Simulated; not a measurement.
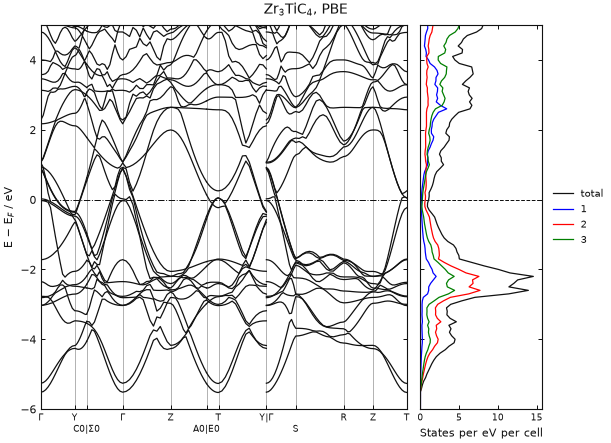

Band structure and density of states. Energies are counted from the Fermi level. The partial curves are projected on Löwdin-orthogonalised atomic shells.

System: Zr3TiC4, space group Cmmm (No. 65), 8 atoms in the cell.

Method: DFT PBE, scalar-relativistic, plane waves, PAW, no spin polarisation, 8×8×12 k mesh, 420 eV cutoff.

> Assign each number in the legend. The candidates: C 2p, Ti 3d, Zr 4d.

1 is Ti 3d; 2 is C 2p; 3 is Zr 4d.

> Does this material conduct, going by its bands?

A metal: bands cross the Fermi level along this path.

The structure is an invented one, so it need not be a known or stable phase.

Time and hardware: the PBE single point behind this (8 atoms in its input) took 5.7 min on one thread of Intel Xeon at 2.5 GHz (Skylake/Cascade Lake), with a peak memory of 1 GiB. The host was shared, and the program was a development build.
